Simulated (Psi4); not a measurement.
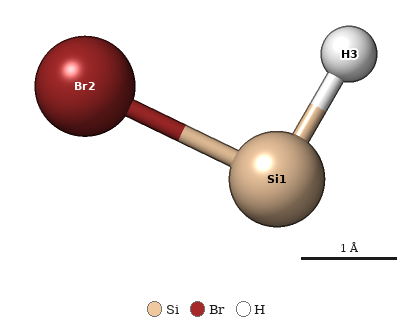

The input geometry (ball-and-stick view, seen on its broad side; atoms are numbered from 1 in the order of the input).

SiHBr: energy and gradient calculation

SiHBr, computed with HF/def2-SVPD, RHF (Psi4 1.11).

The geometry comes from this level: PBE0-D4/def2-TZVP.

**Input (brhsi.py)**
```python
import psi4

psi4.set_memory('1600 MB')
psi4.set_num_threads(1)
psi4.core.set_output_file('psi4.out', False)

mol = psi4.geometry("""
0 1
Si    -0.624700     0.521900    -0.296100
Br     1.340900     0.401500     0.781400
H     -0.727100    -0.988300    -0.498600
symmetry c1
""")

psi4.set_options({
    'basis': 'def2-SVPD',
    'scf_type': 'df',
    'soscf': True,
})

e, wfn = psi4.gradient("scf", return_wfn=True)
print('gradient / Eh bohr^-1')
print(e.np.round(6))
print(f'energy = {wfn.energy():.10f} Eh')
for k, v in sorted(psi4.core.scalar_variables().items()):
    print(f'{k:45s} {v:18.10f}')
```

Launch command:
```bash
python brhsi.py
```

**What the program printed**
```
gradient() will perform analytic gradient computation.

   => Loading Basis Set <=

    Name: DEF2-SVPD
    Role: ORBITAL
    Keyword: BASIS

         ---------------------------------------------------------
                                   SCF
                              RHF Reference
                        1 Threads,   1525 MiB Core
         ---------------------------------------------------------

  ==> Geometry <==

    Molecular point group: c1
    Full point group: Cs

    Geometry (in Angstrom), charge = 0, multiplicity = 1:

       Center              X                  Y                   Z               Mass
    ------------   -----------------  -----------------  -----------------  -----------------
         SI          -1.637665429502     0.102527195503     0.000000000000    27.976926534650
         BR           0.603871161667    -0.018301114301    -0.000000000000    78.918337600000
         H           -1.825379143224    -1.413045175478     0.000000000000     1.007825032230

  Running in c1 symmetry.

  Rotational constants: A =      7.49640  B =      0.15718  C =      0.15395 [cm^-1]
  Rotational constants: A = 224736.45740  B =   4712.01731  C =   4615.25002 [MHz]
  Nuclear repulsion =  126.973584171130398

  Charge       = 0
  Multiplicity = 1
  Electrons    = 50
  Nalpha       = 25
  Nbeta        = 25

  ==> Algorithm <==

  SCF Algorithm Type is DF.
  DIIS enabled.
  MOM disabled.
  Fractional occupation disabled.
  Guess Type is SAD.
  Energy threshold   = 1.00e-08
  Density threshold  = 1.00e-08
  Integral threshold = 1.00e-12

  ==> Primary Basis <==

  Basis Set: DEF2-SVPD
    Blend: DEF2-SVPD
    Number of shells: 29
    Number of basis functions: 73
    Number of Cartesian functions: 79
    Spherical Harmonics?: true
    Max angular momentum: 2

   => Loading Basis Set <=

    Name: (DEF2-SVPD AUX)
    Role: JKFIT
    Keyword: DF_BASIS_SCF

  ==> Integral Setup <==

  DFHelper Memory: AOs need 0.019 GiB; user supplied 1.118 GiB.
  SCF_SUBTYPE=INCORE selected. In-core MEM_DF algorithm will be used.
  Using in-core AOs.

  ==> MemDFJK: Density-Fitted J/K Matrices <==

    J tasked:                   Yes
    K tasked:                   Yes
    wK tasked:                   No
    Memory [MiB]:              1144
    Algorithm:                 Core
    Schwarz Cutoff:           1E-12
    Mask sparsity (%):       0.5630
    Fitting Condition:        1E-10

   => Auxiliary Basis Set <=

  Basis Set: (DEF2-SVPD AUX)
    Blend: DEF2-UNIVERSAL-JKFIT
    Number of shells: 104
    Number of basis functions: 412
    Number of Cartesian functions: 546
    Spherical Harmonics?: true
    Max angular momentum: 5

  Minimum eigenvalue in the overlap matrix is 1.7850824063E-03.
  Reciprocal condition number of the overlap matrix is 3.4193262613E-04.
    Using symmetric orthogonalization.

  ==> Pre-Iterations <==

  SCF Guess: Superposition of Atomic Densities via on-the-fly atomic UHF (no occupation information).

   -------------------------
    Irrep   Nso     Nmo
   -------------------------
     A         73      73
   -------------------------
    Total      73      73
   -------------------------

  ==> Iterations <==

                           Total Energy        Delta E     RMS |[F,P]|

   @DF-RHF iter SAD: -2859.36582769952884   -2.85937e+03   0.00000e+00
   @DF-RHF iter   1: -2861.31623281113707   -1.95041e+00   1.47177e-02 ADIIS/DIIS
   @DF-RHF iter   2: -2861.45875259347213   -1.42520e-01   8.15799e-03 ADIIS/DIIS
   @DF-RHF iter   3: -2861.51850008752626   -5.97475e-02   3.88289e-04 SOSCF, nmicro=5
   @DF-RHF iter   4: -2861.51900769816712   -5.07611e-04   4.74704e-06 SOSCF, nmicro=5
   @DF-RHF iter   5: -2861.51900780265760   -1.04490e-07   7.46014e-08 SOSCF, nmicro=5
   @DF-RHF iter   6: -2861.51900780268033   -2.27374e-11   1.22822e-09 SOSCF, nmicro=conv
  Energy and wave function converged.

  ==> Post-Iterations <==

    Orbital Energies [Eh]
    ---------------------

    Doubly Occupied:

       1A   -489.976254     2A    -68.822938     3A    -65.144254
       4A    -58.515775     5A    -58.515309     6A    -58.514890
       7A     -9.835327     8A     -7.449389     9A     -7.445426
      10A     -7.443415    11A     -6.188074    12A     -4.294130
      13A     -4.293455    14A     -4.291295    15A     -3.191254
      16A     -3.190076    17A     -3.187797    18A     -3.184008
      19A     -3.183770    20A     -1.017562    21A     -0.665389
      22A     -0.493062    23A     -0.436815    24A     -0.435676
      25A     -0.346924

    Virtual:

      26A      0.003002    27A      0.081109    28A      0.088990
      29A      0.108945    30A      0.119672    31A      0.121062
      32A      0.149931    33A      0.179610    34A      0.198301
      35A      0.221130    36A      0.226043    37A      0.272725
      38A      0.277631    39A      0.290696    40A      0.300442
      41A      0.325623    42A      0.330517    43A      0.359424
      44A      0.386371    45A      0.393136    46A      0.455726
      47A      0.513996    48A      0.654095    49A      0.684578
      50A      0.717723    51A      0.729507    52A      0.745805
      53A      0.753385    54A      0.814704    55A      0.857108
      56A      0.907692    57A      0.927535    58A      0.928832
      59A      0.976183    60A      0.989911    61A      1.021659
      62A      1.033686    63A      1.112074    64A      1.214583
      65A      1.402722    66A      1.959686    67A      2.005625
      68A      2.360134    69A      4.031651    70A      4.035317
      71A      4.041720    72A      4.061937    73A      4.192445

    Final Occupation by Irrep:
              A
    DOCC [    25 ]
    NA   [    25 ]
    NB   [    25 ]

  @DF-RHF Final Energy: -2861.51900780268033

   => Energetics <=

    Nuclear Repulsion Energy =            126.9735841711303976
    One-Electron Energy =               -4236.8606548154793927
    Two-Electron Energy =                1248.3680628416686886
    Total Energy =                      -2861.5190078026798801

Computation Completed

Properties will be evaluated at   0.000000,   0.000000,   0.000000 [a0]

Properties computed using the SCF density matrix

 Multipole Moments:

 ------------------------------------------------------------------------------------
     Multipole            Electronic (a.u.)      Nuclear  (a.u.)        Total (a.u.)
 ------------------------------------------------------------------------------------

 L = 1.  Multiply by 2.5417464519 to convert [e a0] to [Debye]
 Dipole X            :          6.3034006           -6.8355258           -0.5321253
 Dipole Y            :          1.0323930           -1.1682352           -0.1358422
 Dipole Z            :         -0.0000000            0.0000000           -0.0000000
 Magnitude           :                                                    0.5491907

 ------------------------------------------------------------------------------------

	total time  =          1 seconds =       0.02 minutes

         ------------------------------------------------------------
                                   SCF GRAD
         ------------------------------------------------------------

  ==> Geometry <==

    Molecular point group: c1
    Full point group: Cs

    Geometry (in Angstrom), charge = 0, multiplicity = 1:

       Center              X                  Y                   Z               Mass
    ------------   -----------------  -----------------  -----------------  -----------------
         SI          -1.637665429502     0.102527195503     0.000000000000    27.976926534650
         BR           0.603871161667    -0.018301114301    -0.000000000000    78.918337600000
         H           -1.825379143224    -1.413045175478     0.000000000000     1.007825032230

  Nuclear repulsion =  126.973584171130398

  ==> Basis Set <==

  Basis Set: DEF2-SVPD
    Blend: DEF2-SVPD
    Number of shells: 29
    Number of basis functions: 73
    Number of Cartesian functions: 79
    Spherical Harmonics?: true
    Max angular momentum: 2

  ==> DFJKGrad: Density-Fitted SCF Gradients <==

    Gradient:                    1
    J tasked:                  Yes
    K tasked:                  Yes
    wK tasked:                  No
    Integrals threads:           1
    Memory [MiB]:             1144
    Schwarz Cutoff:          1E-12
    Fitting Condition:       1E-10

   => Auxiliary Basis Set <=

  Basis Set: (DEF2-SVPD AUX)
    Blend: DEF2-UNIVERSAL-JKFIT
    Number of shells: 104
    Number of basis functions: 412
    Number of Cartesian functions: 546
    Spherical Harmonics?: true
    Max angular momentum: 5

  -Total Gradient:
     Atom            X                  Y                   Z
    ------   -----------------  -----------------  -----------------
       1        0.007937206064     0.006045450537    -0.000000000014
       2       -0.009044465963    -0.000708086450     0.000000000003
       3        0.001107259858    -0.005337364088     0.000000000011

	total time  =          1 seconds =       0.02 minutes
```

**Standard output**
```
gradient / Eh bohr^-1
[[ 0.007937  0.006045 -0.      ]
 [-0.009044 -0.000708  0.      ]
 [ 0.001107 -0.005337  0.      ]]
energy = -2861.5190078027 Eh
CURRENT ENERGY                                  -2861.5190078027
CURRENT REFERENCE ENERGY                        -2861.5190078027
DD SOLVATION ENERGY                                 0.0000000000
HF KINETIC ENERGY                                2861.3101523057
HF POTENTIAL ENERGY                             -5722.8291601084
HF TOTAL ENERGY                                 -2861.5190078027
HF VIRIAL RATIO                                     2.0000729930
NUCLEAR REPULSION ENERGY                          126.9735841711
ONE-ELECTRON ENERGY                             -4236.8606548155
PCM POLARIZATION ENERGY                             0.0000000000
PE ENERGY                                           0.0000000000
SCF ITERATION ENERGY                            -2861.5190078027
SCF ITERATIONS                                      6.0000000000
SCF TOTAL ENERGY                                -2861.5190078027
TWO-ELECTRON ENERGY                              1248.3680628417
```

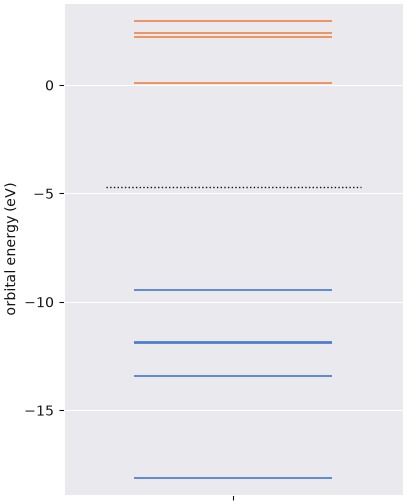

Orbital energies near the frontier; the dotted line parts filled from empty levels, and levels within 0.02 eV of each other stand side by side. Highest filled −9.44 eV, lowest empty 0.08 eV, 9.52 eV apart.

**Summary**

```csv
quantity,value
outcome,converged
total energy,−2861.519008 hartree
basis functions,73
largest force,0.513 eV/Å
HOMO,−9.44 eV
LUMO,0.08 eV
dipole moment,1.40 D
hardware,"1 thread of AMD EPYC (Zen 3), 16 GiB of memory available, shared host"
wall time,3.3 s
peak memory,0.23 GiB
```
